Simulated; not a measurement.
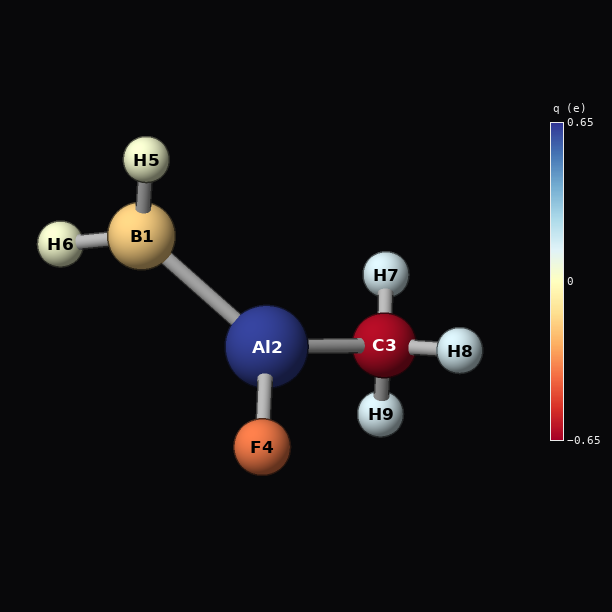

Atoms are coloured by their Mulliken charges. The geometry was computed by an optimisation with PBE0-D4/def2-TZVP. No frequency run is at hand to confirm it as a minimum. Method: RKS PBE0-D4/def2-TZVP.

List the Mulliken charges.

```csv
atom,value (e)
B1,−0.16
Al2,0.62
C3,−0.61
F4,−0.36
H5,0.04
H6,0.04
H7,0.14
H8,0.15
H9,0.15
```

Mulliken values depend strongly on the basis set and can even reverse the polarity of a bond.

The PBE0-D4/def2-TZVP run behind this (9 atoms in its input) took 19 s of wall time on 2 threads of Arm Neoverse V2. The host was shared, and the program was a development build.
